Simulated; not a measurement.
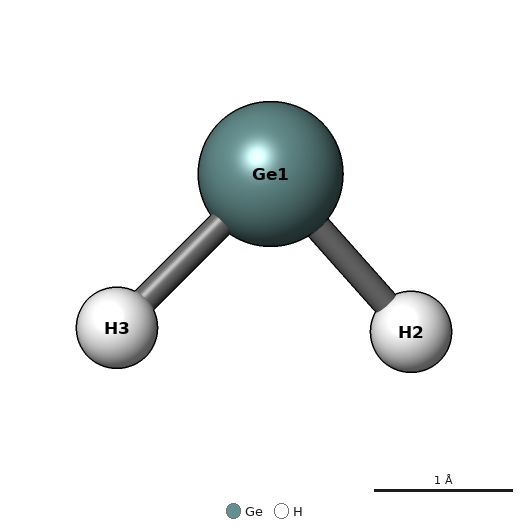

Figure made from data computed with an electronic-structure code.

The view is orthographic, and the bar gives the scale. Geometry: atoms displaced at random (about 0.02 Å) from a stationary point of PBE0-D4.

Give an XYZ file in the frame of the picture: x to the right, y up, z towards the viewer, origin at the mean of the atomic positions.

```xyz
3
GeH2
Ge   0.03   0.76   0.00
H    1.05  -0.39  -0.31
H   -1.09  -0.36   0.32
```

The PBE-D4/def2-TZVPP run behind this (3 atoms in its input) took 0.75 s of wall time on 2 threads (processor not recorded). The program was a development build.
